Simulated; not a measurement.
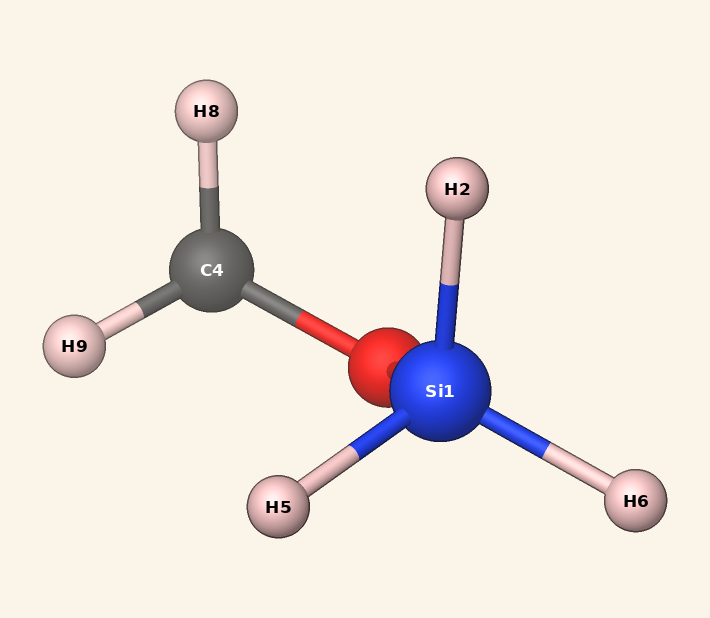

O3 lies behind Si1. The molecule seen a little off the Si1–O3 bond, Si1 in front. Distant atoms are faded towards the background colour. Computed geometry: PBE0-D4/def2-TZVP optimisation.

What is the torsion angle H2–Si1–O3–C4? The sign is positive where the front bond must turn clockwise to cover the back bond.

−60°, synclinal (gauche).

The PBE0-D4/def2-TZVP relaxation behind this (9 atoms in its input) needed 8 s (wall time) on 4 threads of Arm Neoverse V2. The host was shared, and the program was a development build.
